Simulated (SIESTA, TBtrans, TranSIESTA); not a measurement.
# C4 chain between two Bi chains (relaxed at zero bias, lead layers held): electron transport, part 2 of 4

Aim: the current through C4 chain between two Bi chains (relaxed at zero bias, lead layers held) as the bias grows, with the potential solved under bias. The current runs along the third cell vector; the first and last atoms are layers of the leads.

SIESTA 5.4.2, TranSIESTA 5.4.2 and TBtrans 5.4.2; LDA, numerical atomic orbitals (DZP), PseudoDojo norm-conserving files converted to PSML; Green functions with half-infinite leads (the session's first sound run).

So far. Step 2 (Relaxation with the leads held): The path lists 11 of the run's 12 geometries; the energy of the last one is missing from the table. From the first geometry to the last the energy changes by -0.344 eV. Step 3 (Bulk run of the lead): SIESTA lists orbital radii in bohr. The longest on the lead's atoms, 6.98 bohr, is 3.69 Å, so two such orbitals overlap up to 7.39 Å; the nearest atoms of layers two apart are 11.60 Å apart.

## (4) The junction at zero bias

This step: LDA, numerical atomic orbitals (DZP), PseudoDojo norm-conserving files converted to PSML; open system by non-equilibrium Green functions (TranSIESTA 5.4.2).

System of this step: C4 chain between two Bi chains as built, then relaxed. The cell holds 14 atoms: 10 Bi and 4 C. Cell: a = 9.000 Å, b = 9.000 Å, c = 33.985 Å, α = 90.0°, β = 90.0°, γ = 90.0°. Regions: left electrode layer, 3 atoms (3 Bi); scattering region, 8 atoms (4 Bi and 4 C); right electrode layer, 3 atoms (3 Bi). Vacuum lies along a and b. The structure's axis is c.

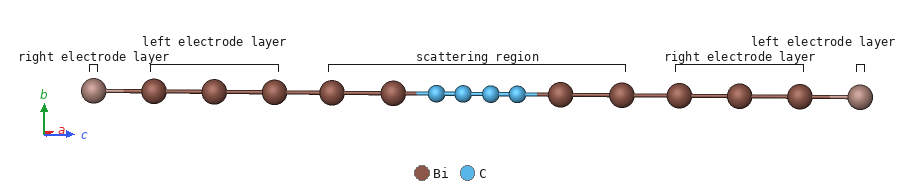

The cell of this step (bismuth brown, carbon blue). Some periodic images of atoms are drawn too.

Now the junction itself. A periodic cycle gives a start, then the density is found from Green functions with open boundaries, summed on a complex contour that starts below the deepest valence shell.

DEV.fdf

```
SystemLabel DEV
NumberOfAtoms 14
NumberOfSpecies 2
%block ChemicalSpeciesLabel
  1 83 Bi
  2 6 C
%endblock ChemicalSpeciesLabel
LatticeConstant 1.0 Ang
%block LatticeVectors
  9.000000 0.000000 0.000000
  0.000000 9.000000 0.000000
  0.000000 0.000000 33.984600
%endblock LatticeVectors
AtomicCoordinatesFormat Ang
%block AtomicCoordinatesAndAtomicSpecies
  4.500000 4.500000 1.450000 1
  4.500000 4.500000 4.350000 1
  4.500000 4.500000 7.250000 1
  4.500000 4.500000 10.017211 1
  4.500000 4.500000 12.964582 1
  4.500000 4.500000 15.045428 2
  4.500000 4.500000 16.326942 2
  4.500000 4.500000 17.657667 2
  4.500000 4.500000 18.939175 2
  4.500000 4.500000 21.020024 1
  4.500000 4.500000 23.967392 1
  4.500000 4.500000 26.734600 1
  4.500000 4.500000 29.634600 1
  4.500000 4.500000 32.534600 1
%endblock AtomicCoordinatesAndAtomicSpecies
XC.Functional LDA
XC.Authors PW92
PAO.BasisSize DZP
PAO.EnergyShift 0.01 Ry
PAO.SplitNorm 0.15
Mesh.Cutoff 250 Ry
ElectronicTemperature 300 K
Spin non-polarized
MaxSCFIterations 200
SCF.MustConverge true
SCF.DM.Tolerance 0.002
SCF.H.Tolerance 0.03 eV
TS.SCF.DM.Tolerance 0.0001
TS.SCF.H.Tolerance 2.205e-04 Ry
SCF.Mixer.Method Pulay
SCF.Mixer.Weight 0.1
SCF.Mixer.History 10
WriteMullikenPop 1
%block kgrid.MonkhorstPack
  1 0 0 0.0
  0 1 0 0.0
  0 0 5 0.0
%endblock kgrid.MonkhorstPack
%block TS.Elecs
  Left
  Right
%endblock TS.Elecs
%block TS.Elec.Left
  HS ELEC.TSHS
  chemical-potential Left
  semi-inf-direction -A3
  electrode-position 1
  bulk true
  Eta 0.0001 eV
  Out-of-core true
  tbt.Out-of-core false
%endblock TS.Elec.Left
%block TS.Elec.Right
  HS ELEC.TSHS
  chemical-potential Right
  semi-inf-direction +A3
  electrode-position end -1
  bulk true
  Eta 0.0001 eV
  Out-of-core true
  tbt.Out-of-core false
%endblock TS.Elec.Right
%block TS.ChemPots
  Left
  Right
%endblock TS.ChemPots
%block TS.ChemPot.Left
  mu V/2
  contour.eq
    begin
      C-Left
      T-Left
    end
%endblock TS.ChemPot.Left
%block TS.Contour.C-Left
  part circle
  from -50.0 eV + V/2 to -10 kT + V/2
  points 25
  method g-legendre
%endblock TS.Contour.C-Left
%block TS.Contour.T-Left
  part tail
  from prev to inf
  points 10
  method g-fermi
%endblock TS.Contour.T-Left
%block TS.ChemPot.Right
  mu -V/2
  contour.eq
    begin
      C-Right
      T-Right
    end
%endblock TS.ChemPot.Right
%block TS.Contour.C-Right
  part circle
  from -50.0 eV - V/2 to -10 kT - V/2
  points 25
  method g-legendre
%endblock TS.Contour.C-Right
%block TS.Contour.T-Right
  part tail
  from prev to inf
  points 10
  method g-fermi
%endblock TS.Contour.T-Right
TS.Elecs.Neglect.Principal true
TS.Contours.Eq.Pole 2.5 eV
%block TS.Contours.nEq
  neq
%endblock TS.Contours.nEq
%block TS.Contour.nEq.neq
  part line
  from -|V|/2 - 5 kT to |V|/2 + 5 kT
  delta 0.02 eV
  method mid-rule
%endblock TS.Contour.nEq.neq
SaveElectrostaticPotential true
DM.UseSaveDM true
SolutionMethod transiesta
TS.Voltage 0 eV
TS.SCF.dQ.Converge false
TS.Contours.nEq.Eta 0.005 eV
```

Launch:

```
$ OMP_NUM_THREADS=1 mpirun -n 2 siesta DEV.fdf > main.scf0.out
```

The program printed:

```text
[set-up: chosen lines alone; mixer, timer, moment and ruler lines and repeats of a warning are left out throughout]
                           *  WELCOME TO SIESTA  *
reinit: Reading from file DEV.fdf
reinit: System Label: DEV
Semicore shell(s) with 10 electrons included in the valence for Bi
# WARNING: This information might be incomplete!
siesta: System type = chain
initatomlists: Number of atoms, orbitals, and projectors:     14   232   212
redata: Spin configuration                          = none
redata: Mesh Cutoff                                 =   250.0000 Ry
redata: Max. number of SCF Iter                     =      200
Total number of electrons:   166.000000
siesta: k-grid: Number of k-points = 3
ts: Voltage                                         =    0.0000 Volts
ts: Electronic temperature                          =  300.000000 K
ts: Solution method                                 =    BTD
ts:           >> Electrodes <<
ts: >> Left
ts:   Semi-infinite direction for electrode         = negative wrt. E3
ts:   Chemical shift                                =    0.000000 eV
ts:   Electronic temperature                        =  300.000000 K
ts:   Bulk H, S in electrode region                 =    T
ts: >> Right
ts:   Semi-infinite direction for electrode         = positive wrt. E3
ts:   Chemical shift                                =    0.000000 eV
ts:   Electronic temperature                        =  300.000000 K
ts:   Bulk H, S in electrode region                 =    T
ts:            >> Residual contour <<
ts:    Number of poles                              =   16
ts:          >> Equilibrium contour <<
 Left principal cell is perfect!
 Right principal cell is perfect!
Attempting to read DM, EDM from TSDE file... Failed...
Attempting to read DM from file... Failed...
transiesta: Initialization run using siesta
InitMesh: MESH = 90 x 90 x 324 = 2624400
InitMesh: Mesh cutoff (required, used) =   250.000   251.205 Ry
[...]
iscf     Eharris(eV)        E_KS(eV)     FreeEng(eV)     dDmax    Ef(eV) dHmax(eV)
   scf:    1   -22815.762315   -22874.169266   -22874.195115  1.884784 -3.861321 37.676979
   scf:    2   -22759.854735   -22869.848485   -22869.884007  0.391783 -3.105267 37.529064
   scf:    3   -22895.017230   -22907.600033   -22907.625001  0.446833 -3.890952  9.385955
   scf:    4   -22910.586382   -22909.945099   -22909.970078  0.055724 -3.871675  3.159493
   scf:    5   -22910.304248   -22910.215764   -22910.240586  0.031618 -3.966645  3.199890
   scf:    6   -22910.742975   -22910.553462   -22910.578215  0.061934 -4.217663  0.960482
   scf:    7   -22910.622844   -22910.595779   -22910.620525  0.027236 -4.324184  0.378006
   scf:    8   -22910.603577   -22910.601307   -22910.626058  0.002482 -4.323729  0.109811
   scf:    9   -22910.604223   -22910.603099   -22910.627853  0.002600 -4.324563  0.056631
   scf:   10   -22910.603724   -22910.603493   -22910.628249  0.001036 -4.321939  0.040943
   scf:   11   -22910.603080   -22910.603508   -22910.628272  0.002027 -4.314808  0.108795
   scf:   12   -22910.603800   -22910.603773   -22910.628534  0.000992 -4.313559  0.008554
SCF Convergence by DM+H criterion
max |DM_out - DM_in|         :     0.0009923610
max |H_out - H_in|      (eV) :     0.0085541104
SCF cycle converged after 12 iterations
[...]
*  WELCOME TO TRANSIESTA  *
[...]
transiesta: Charge distribution, target =    166.00000
Total charge                  [Q]  :    166.00000
Device                        [D]  :     74.91692
Left                          [E1] :    44.01739
Left                 / device [C1] :     1.05841
Right                         [E2] :    44.01738
Right                / device [C2] :     1.05841
Other                         [O]  :      0.93148
Excess charge                [dQ]  :  2.84217E-14
ts-q:         D        E1        C1        E2        C2         dQ
ts-q:    75.637    44.017     1.108    44.017     1.108  0.820E+00
[...]
iscf     Eharris(eV)        E_KS(eV)     FreeEng(eV)     dDmax    Ef(eV) dHmax(eV)
ts-scf:    1   -26823.084249   -26817.977796   -26817.977796  0.367268 -4.313559  3.129915
ts-q:    74.472    44.017     1.028    44.017     1.028 -0.506E+00
ts-scf:    2   -26798.848589   -26809.968904   -26809.968904  0.185758 -4.313559  3.239108
ts-q:    75.141    44.017     1.044    44.017     1.044  0.194E+00
ts-scf:    3   -26816.980877   -26813.841104   -26813.841104  0.061623 -4.313559  0.777428
ts-q:    75.073    44.017     1.030    44.017     1.030  0.999E-01
ts-scf:    4   -26812.308882   -26813.073794   -26813.073794  0.020602 -4.313559  0.311125
ts-q:    75.047    44.017     1.013    44.017     1.013  0.387E-01
ts-scf:    5   -26811.552481   -26812.315584   -26812.315584  0.024109 -4.313559  0.072986
ts-q:    75.060    44.017     1.012    44.017     1.012  0.511E-01
ts-scf:    6   -26812.329066   -26812.322961   -26812.322961  0.005121 -4.313559  0.056681
ts-q:    75.053    44.017     1.011    44.017     1.011  0.411E-01
ts-scf:    7   -26812.097382   -26812.209978   -26812.209978  0.005097 -4.313559  0.067327
ts-q:    75.047    44.017     1.010    44.017     1.010  0.336E-01
ts-scf:    8   -26812.009091   -26812.109454   -26812.109454  0.005602 -4.313559  0.068142
ts-q:    75.046    44.017     1.010    44.017     1.010  0.321E-01
ts-scf:    9   -26812.083159   -26812.096270   -26812.096270  0.000338 -4.313559  0.074296
ts-q:    75.048    44.017     1.011    44.017     1.011  0.357E-01
ts-scf:   10   -26812.159320   -26812.127903   -26812.127903  0.000782 -4.313559  0.058556
ts-q:    75.060    44.017     1.015    44.017     1.015  0.554E-01
ts-scf:   11   -26812.520189   -26812.325057   -26812.325057  0.005353 -4.313559  0.035896
ts-q:    75.057    44.017     1.013    44.017     1.013  0.497E-01
ts-scf:   12   -26812.194323   -26812.259534   -26812.259534  0.002048 -4.313559  0.004717
ts-q:    75.056    44.017     1.013    44.017     1.013  0.476E-01
ts-scf:   13   -26812.221415   -26812.240404   -26812.240404  0.000528 -4.313559  0.004041
ts-q:    75.056    44.017     1.013    44.017     1.013  0.484E-01
ts-scf:   14   -26812.257167   -26812.248815   -26812.248815  0.000228 -4.313559  0.000055
ts-q:    75.056    44.017     1.013    44.017     1.013  0.484E-01
ts-scf:   15   -26812.248805   -26812.248810   -26812.248810  0.000001 -4.313559  0.000044
SCF Convergence by DM+H criterion
max |DM_out - DM_in|         :     0.0000010122
max |H_out - H_in|      (eV) :     0.0000441826
     Q(TS) - Q(dev)          :     0.0484413006
SCF cycle converged after 15 iterations
[...]
siesta: E_KS(eV) =           -22911.6378
[...]
Max    0.916511    constrained
[...]
Max    0.916511    constrained
[...]
transiesta: Charge distribution, target =    166.00000
Total charge                  [Q]  :    166.04844
Device                        [D]  :     75.05641
Left                          [E1] :    44.01739
Left                 / device [C1] :     1.01289
Right                         [E2] :    44.01738
Right                / device [C2] :     1.01289
Other                         [O]  :      0.93148
Excess charge                [dQ]  :  4.84413E-02
[...]
siesta: Final energy (eV):
siesta:  Band Struct. =   -3315.669788
siesta:       Kinetic =   11041.741916
siesta:       Hartree =   14919.043450
siesta:         Edftu =       0.000000
siesta:       Eso     =       0.000000
siesta:    Ext. field =       0.000000
siesta:         Exch. =   -5516.791498
siesta:         Corr. =    -516.822270
siesta:     Bulk bias =       0.000000
siesta:   Exch.-corr. =   -6033.613769
siesta:  Ion-electron =  -40560.252309
siesta:       Ion-ion =   -2278.557105
siesta:       Ekinion =       0.000000
siesta: D3 dispersion =       0.000000
siesta:         Total =  -22911.637817
ts:         E-dN  =       0.000000
ts:     Band Stru =   -1452.051987
ts:       Kinetic =    4682.410806
ts:      Ion-elec =  -38101.532192
ts:         Total =  -26812.248810
siesta:         Fermi =      -4.313559
siesta: Atomic forces (eV/Ang):
siesta:      1    0.000000    0.000000   -0.497206
siesta:      2    0.000000    0.000000   -0.012434
siesta:      3   -0.000000    0.000000    0.471206
siesta:      4   -0.000000    0.000000   -0.916500
siesta:      5   -0.000000    0.000000   -0.114938
siesta:      6    0.000000    0.000000    0.157935
siesta:      7   -0.000000    0.000000    0.003195
siesta:      8    0.000000    0.000000   -0.003660
siesta:      9    0.000000    0.000000   -0.157435
siesta:     10   -0.000000    0.000000    0.114889
siesta:     11    0.000000    0.000000    0.916511
siesta:     12    0.000000    0.000000   -0.471188
siesta:     13    0.000000    0.000000    0.012436
siesta:     14    0.000000   -0.000000    0.497187
siesta: ----------------------------------------
siesta:    Tot    0.000000    0.000000   -0.000003
[...]
WARNING: BASIS_ENTHALPY and BASIS_HARRIS_ENTHALPY files are deprecated. They will be removed in future releases.
[...]
Mulliken Atomic Populations:
Atom #   charge [q] valence [e]  Species
     1    -0.003022   15.003022  Bi
     2     0.008040   14.991960  Bi
     3     0.005408   14.994592  Bi
     4    -0.049654   15.049654  Bi
     5     0.141511   14.858489  Bi
     6    -0.211046    4.211046  C
     7     0.084543    3.915457  C
     8     0.084543    3.915457  C
     9    -0.211047    4.211047  C
    10     0.141509   14.858491  Bi
    11    -0.049657   15.049657  Bi
    12     0.005411   14.994589  Bi
    13     0.008042   14.991958  Bi
    14    -0.003021   15.003021  Bi
--------------------
 Total    -0.048441
[...]
dhscf: Vacuum level (max, mean) =    0.502746    0.128881 eV
[...]
Job completed
Job completed
```

Wall time 20 s (2 MPI ranks of Arm Neoverse V2, shared host); peak memory 0.72 GiB.

Numbers from this step:

```yaml
orbitals: 232
excess_charge_of_the_open_region: 0.0484 e
```

The open region is not held to a fixed charge; it ends 0.048 electron over neutrality, which can shift levels.

## (5) T(E) at 0 V

This step: LDA, numerical atomic orbitals (DZP), PseudoDojo norm-conserving files converted to PSML; open system by non-equilibrium Green functions (TBtrans 5.4.2).

T(E) comes from the Green function of the saved Hamiltonian with both leads attached, energy by energy.

TBT.fdf

```
TS.Voltage 0 eV
%block TBT.k
  1 0 0 0.0
  0 1 0 0.0
  0 0 1 0.0
%endblock TBT.k
%block TBT.Contour.line
  from -2.0125 eV to 2.0125 eV
  delta 0.025 eV
  method mid-rule
%endblock TBT.Contour.line
TBT.T.Bulk true
TBT.DOS.Gf true
TBT.T.Eig 3
TBT.Elecs.Eta 0.0001 eV
TBT.DOS.A true
TBT.Current.Orb true
%include DEV.fdf
```

Launch:

```
$ OMP_NUM_THREADS=1 mpirun -n 2 tbtrans TBT.fdf > main.tbt0.out
```

The program printed:

```text
[set-up: chosen lines alone; mixer, timer, moment and ruler lines and repeats of a warning are left out throughout]
                           *  WELCOME TO TBtrans  *
reinit: Reading from file TBT.fdf
reinit: System Label: DEV
tbt: Number of transport k-points = 1
tbt: Electronic temperature (reference)             =  300.0000 K
tbt: No applied bias
tbt:           >> Electrodes <<
tbt: >> Left
tbt:   Chemical shift                               =    0.000000 eV
tbt:   Electronic temperature                       =  300.000000 K
tbt:   Electrode self-energy imaginary Eta          =  0.1000E-03 eV
tbt: >> Right
tbt:   Chemical shift                               =    0.000000 eV
tbt:   Electronic temperature                       =  300.000000 K
tbt:   Electrode self-energy imaginary Eta          =  0.1000E-03 eV
ts:              >> TBtrans contour <<
 Left principal cell is perfect!
 Right principal cell is perfect!
Region (8): [A]-device
  [ 4 -- 11 ]
  [ 1 -- 3 ]
  [ 4 -- 5 ]
  [ 12 -- 14 ]
  [ 10 -- 11 ]
Region (4): [TRI] device region
tbt: [memory] sum of electrode and sparse: 1.005 MB
tbt: Estimated file size of DEV.TBT.nc: 6.554 MB
[...]
Currents (ensure entire Fermi function window):
Left -> Right, V [V] / I [A]:  0.00000     V /  0.00000     A
Left -> Right, V [V] / P [W]:  0.00000     V /  0.00000     W
```

Run time: 2.2 s. Hardware: 2 MPI ranks; peak memory 0.18 GiB.

This step gave:

| Property | Result |
| --- | --- |
| transmission at the Fermi level | 1.998 |
| open channels of the lead | 2.999 |
| conductance | 1.997 G₀ |
| thermopower | 0.06675 μV/K |

One spin. The transmission by energy, zero at the Fermi level:

| energy (eV) | transmission |
| --- | --- |
| -2.0000 | 0.00134 |
| -1.7500 | 0.00131 |
| -1.5000 | 0.00125 |
| -1.2500 | 0.479 |
| -1.0000 | 0.623 |
| -0.7500 | 1.02 |
| -0.5000 | 1.63 |
| -0.2500 | 1.96 |
| 0.0000 | 2.00 |
| 0.2500 | 1.95 |
| 0.5000 | 1.67 |
| 0.7500 | 1.25 |
| 1.0000 | 0.964 |
| 1.2500 | 0.860 |
| 1.5000 | 0.933 |
| 1.7000 | 1.08 |
| 1.7500 | 0.950 |
| 2.0000 | 6.9e-4 |

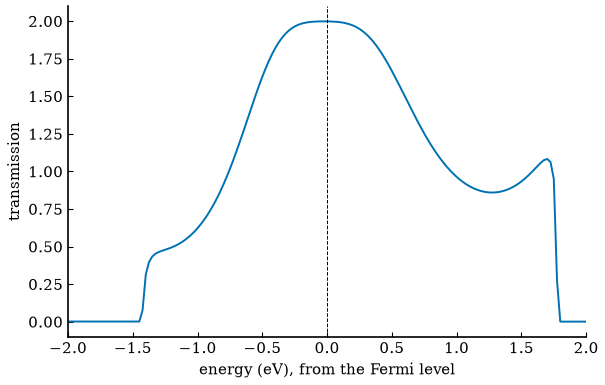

Transmission against energy.

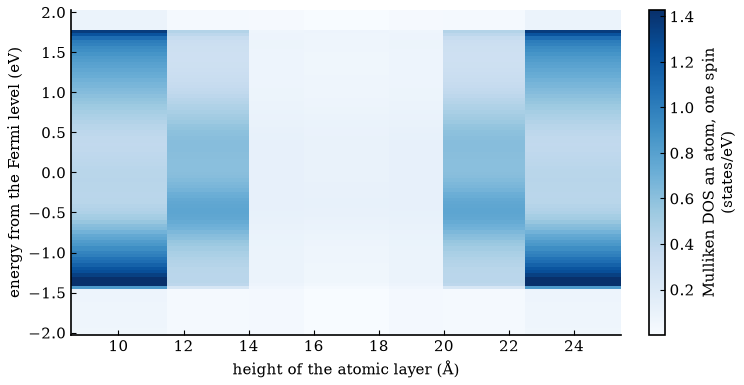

Mulliken DOS an atom, one spin over height of the atomic layer and energy from the Fermi level.

One spin. Open channels of the lead against energy, zero at the Fermi level:

| energy (eV) | open channels of the lead |
| --- | --- |
| -2.0000 | 1.000 |
| -1.7500 | 1.000 |
| -1.5000 | 1.000 |
| -1.2500 | 3.00 |
| -1.0000 | 3.00 |
| -0.7500 | 3.00 |
| -0.5000 | 3.00 |
| -0.2500 | 3.00 |
| 0.0000 | 3.00 |
| 0.2500 | 3.00 |
| 0.5000 | 3.00 |
| 0.7500 | 3.00 |
| 1.0000 | 3.00 |
| 1.2500 | 3.00 |
| 1.5000 | 3.00 |
| 1.7500 | 3.00 |
| 2.0000 | 1.000 |

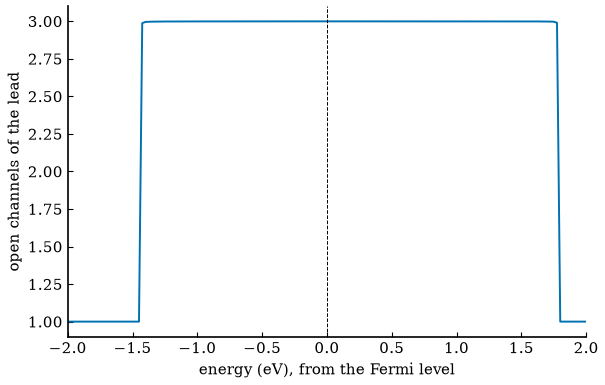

Open channels of the lead, plotted against energy.

The density of states, device has structure finer than the step of the table below, so its rows give means over 0.25 eV, whole bins alone (the curve runs from -2 to 2 eV). Peaks (eV: height): -1.375: 4.09, 1.750: 3.91.

One spin; device region. The density of states, device by energy, zero at the Fermi level; means over each step:

| energy (eV) | density of states, device (states/eV) |
| --- | --- |
| -1.75 | 0.262 |
| -1.50 | 1.04 |
| -1.25 | 3.75 |
| -1.00 | 3.24 |
| -0.75 | 3.06 |
| -0.50 | 2.93 |
| -0.25 | 2.69 |
| 0.00 | 2.51 |
| 0.25 | 2.46 |
| 0.50 | 2.41 |
| 0.75 | 2.34 |
| 1.00 | 2.32 |
| 1.25 | 2.41 |
| 1.50 | 2.69 |
| 1.75 | 2.26 |

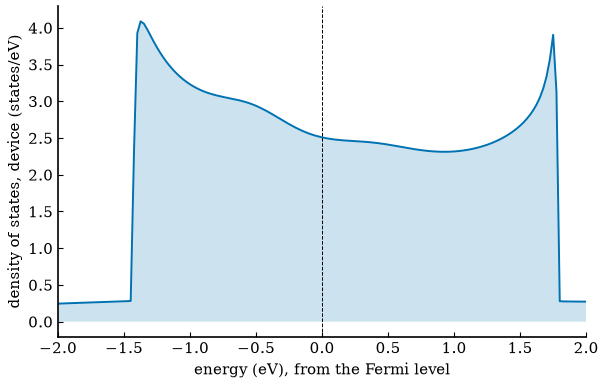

Density of states, device, plotted against energy.

Table of eigenchannel transmission by energy, zero at the Fermi level:

| energy (eV) | channel 1 | channel 2 | channel 3 |
| --- | --- | --- | --- |
| -2.000 | 0.00134 | 1.6e-11 | 1.6e-11 |
| -1.500 | 0.00125 | 5.0e-9 | 5.0e-9 |
| -1.000 | 0.311 | 0.311 | 0.00111 |
| -0.500 | 0.815 | 0.815 | 9.5e-4 |
| 0.000 | 0.999 | 0.999 | 8.1e-4 |
| 0.500 | 0.834 | 0.834 | 7.1e-4 |
| 1.000 | 0.481 | 0.481 | 6.5e-4 |
| 1.500 | 0.466 | 0.466 | 6.4e-4 |
| 2.000 | 6.9e-4 | 2.0e-9 | 2.0e-9 |

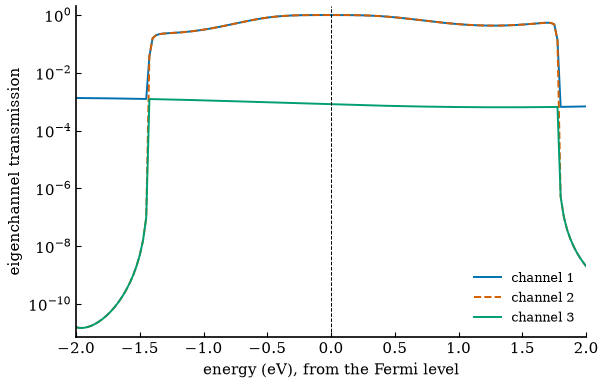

Eigenchannel transmission, plotted against energy.

The conductance is 2.00 G0. The largest eigenchannels at the Fermi level pass 1.00 and 1.00. By hand: With G0 = 2e²/h = 77.48 µS, G = 2.00 × 77.48 µS = 155 µS, a resistance of 6.46 kΩ.

[end of part 2 of 4]

[Logs are printed without paths, hosts, clocks, repeated set-up lines and the standing remarks that a program may print on its own settings, such as how far it seeks lower states.]

[Hosts, paths, dates, database ids (printed as entryN), source tags and the programs' standing remarks are cut or masked in the printed files.]

[The hand estimate by Mott's formula is printed only where it lies within 25 % of the full integral.]
